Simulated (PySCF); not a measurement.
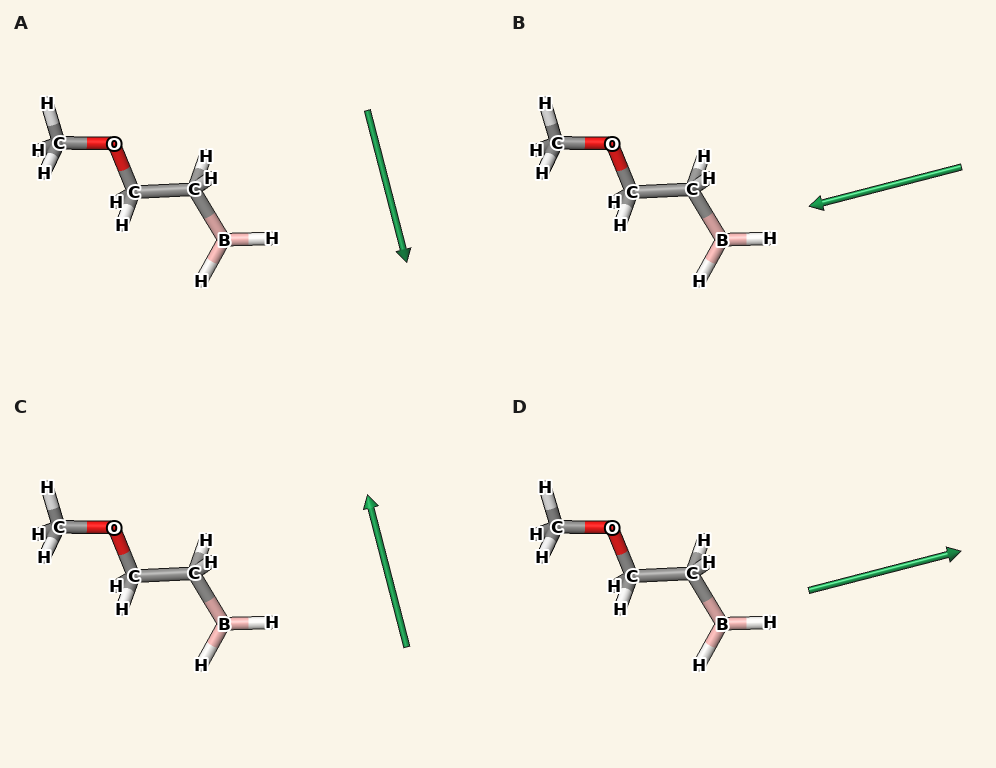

The same molecule four times, each with an arrow. The geometry was computed by an optimisation with PBE0-D3(BJ)/def2-SVP. No frequency run is at hand to confirm it as a minimum. Method: B97-D/pcSseg-1, gas phase (PySCF 2.14.0).

### Which arrow points along the dipole moment, from the negative to the positive end?

B. The dipole moment is 0.90 D.

Cost: the B97-D/pcSseg-1 NMR shielding run behind this (14 atoms in its input) took 23 s of wall time on one thread of Arm Neoverse N1, with a peak memory of 0.57 GiB. The host was shared, so the time is rough.
